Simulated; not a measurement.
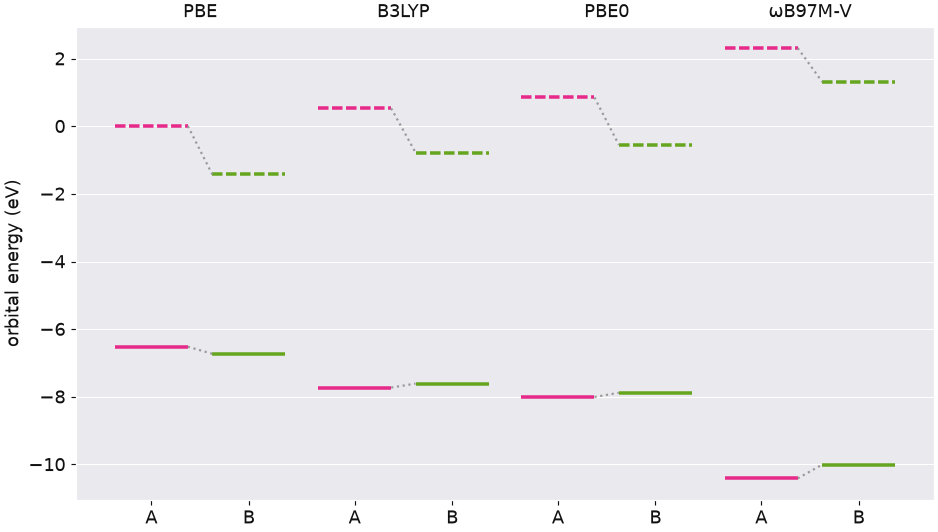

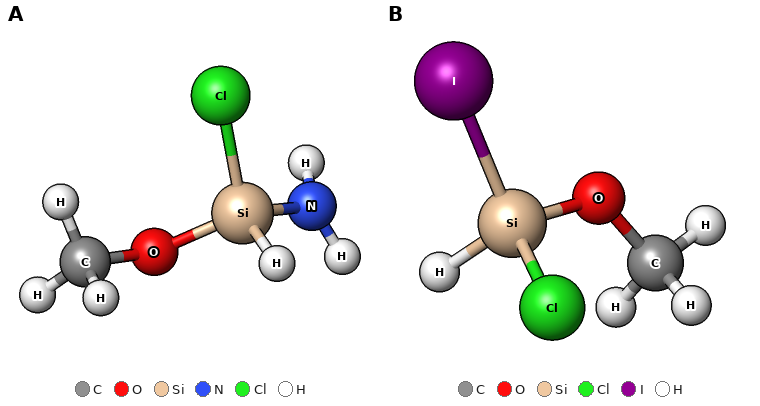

One change: A, CH₆ClNOSi (SMILES CO[Si@@H](N)Cl), becomes B, CH₄ClIOSi (SMILES CO[Si@@H](Cl)I). NH₂ on Si is replaced by I. HOMO (solid) and LUMO (dashed) computed in def2-TZVPP at PBE0-D4/def2-TZVP geometries, both minima by their frequencies, gas phase. Empty levels above zero depend strongly on the basis.

What does the change do to HOMO and LUMO?

PBE: the HOMO falls by 0.21 eV, the LUMO falls by 1.43 eV, and the separation goes from 6.53 to 5.30 eV. B3LYP: the HOMO rises by 0.12 eV, the LUMO falls by 1.31 eV, and the separation goes from 8.26 to 6.83 eV. PBE0: the HOMO rises by 0.13 eV, the LUMO falls by 1.40 eV, and the separation goes from 8.86 to 7.33 eV. ωB97M-V: the HOMO rises by 0.41 eV, the LUMO falls by 1.00 eV, and the separation goes from 12.73 to 11.32 eV.

Do the functionals agree on the effect?

Not on every direction; the HOMO shift lies between −0.21 and 0.41 eV and the LUMO shift between −1.43 and −1.00 eV, while the separations themselves differ by up to 6.2 eV between functionals.

Known limits of this run: core potentials past krypton; spin-orbit coupling is left out, and with I it can shift these values; one conformer of each flexible molecule.
